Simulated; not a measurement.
## Electronic structure of CH5LiO2Si in real space

Input file:

```
crystal:
  periodic: [false, false, false]
  atoms:
    - symbol: C
      position_ang: [0.077642, 1.277512, 0.653652]
    - symbol: Li
      position_ang: [-3.341463, -0.482132, 0.658924]
    - symbol: O
      position_ang: [-2.197671, -0.161413, 1.957837]
    - symbol: O
      position_ang: [-1.818938, -0.605343, -0.486712]
    - symbol: Si
      position_ang: [-0.934608, -0.262186, 0.994042]
    - symbol: H
      position_ang: [-0.001518, -1.408204, 1.202752]
    - symbol: H
      position_ang: [0.623514, 1.590246, 1.548623]
    - symbol: H
      position_ang: [-0.569965, 2.105841, 0.352151]
    - symbol: H
      position_ang: [0.814049, 1.108747, -0.139498]
    - symbol: H
      position_ang: [-1.396230, -0.601777, -1.346996]
basis:
  gaussian:
    orbitals: def2-TZVPD
hamiltonian:
  xc: pbe0
output: {forces: true, orbitals: {seedname: orbitals}}
```

Launched as:

```sh
dft run input.yaml --threads 2 --pin off --max-ram 4350MiB --events-out events.jsonl --progress --plain --runs-dir runs
```

Geometry: B3LYP-D3(BJ)/6-311G**.

Theory: isolated molecule in a Gaussian basis; Kohn-Sham density functional theory, functional PBE0.

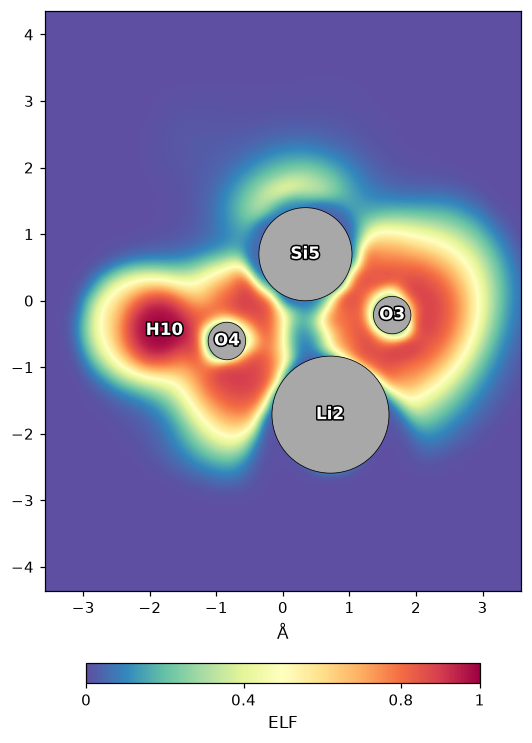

Figure 1. ELF on the plane of atoms Li2, O4 and Si5. Grey discs cover the atomic cores.

Question: Read the bonding off the picture.

Answer: The section cuts through Li, O, Si and H sites.
Si–O (1.59 Å): the ELF peaks at about 0.85 between the atoms (a polar covalent bond).
Li–O (1.76 Å): the ELF peaks at about 0.85 in the valence shell of O, 0.6 Å from its nucleus, and falls to about 0.15 next to Li; an ionic contact with no shared pair.
Li–Si (2.44 Å): the ELF is about 0.25 at the midpoint.
O–H (0.96 Å): the ELF climbs to about 1 towards the hydrogen, as it does in any bond to H: a covalent bond by its length.
Si–O (1.76 Å): the ELF peaks at about 0.85 between the atoms (a polar covalent bond).

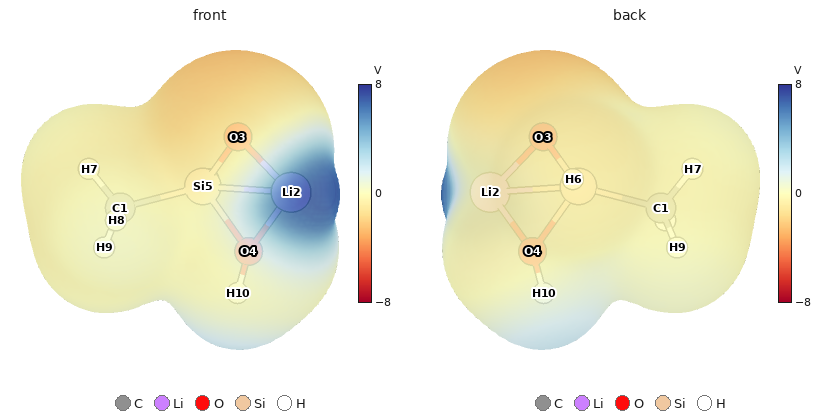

Figure 2. The electrostatic potential painted on the density surface at 0.001 e/bohr³, seen from the front and from behind; the colour scale runs from red (negative) to blue (positive).

Question: Where is the surface potential most negative and most positive?

Answer: The most negative region (about −2.4 V) lies over O3, the most positive (about +6.8 V) over Li2. O3 is a likely acceptor of a hydrogen bond.

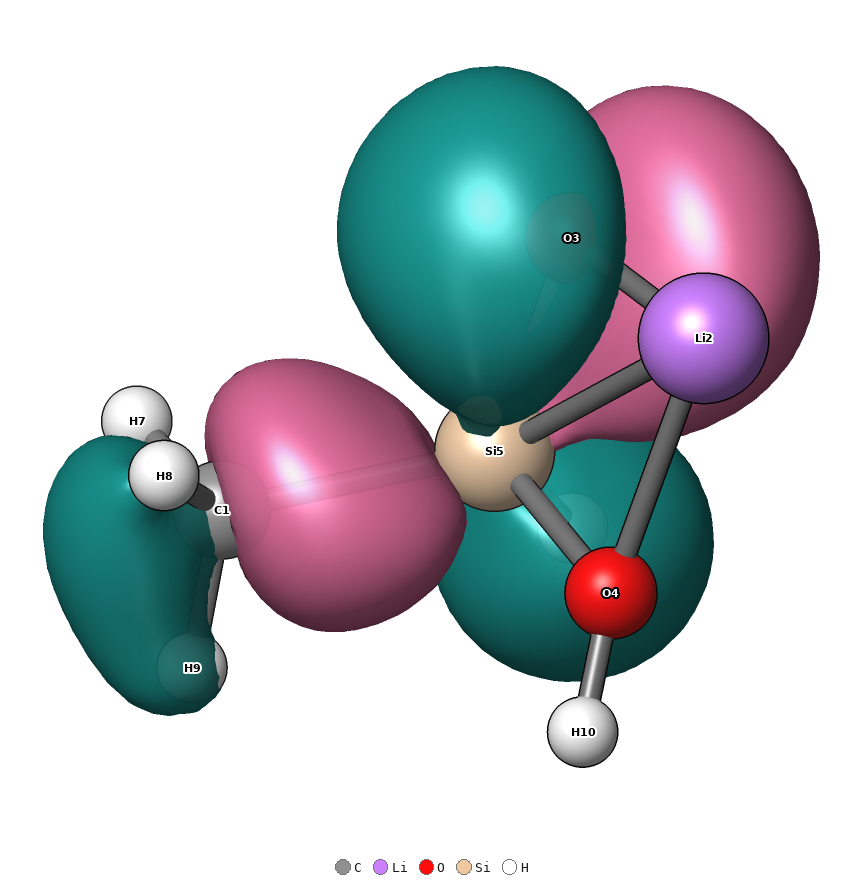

Figure 3. The HOMO at ±0.08 Å⁻³ᐟ² (teal and pink are the two phases), seen at a tilt.

Question: What is the character of this orbital?

Answer: It lies mainly on O3 (about 60 %), Si5 (about 15 %), C1 (about 10 %) and H6 (about 10 %). Its energy is −6.87 eV.

Time and hardware: the run behind this (10 atoms in its input) took 20 s (wall time) on 2 threads of AMD EPYC (Zen 3). The host was shared, and the program was a development build.
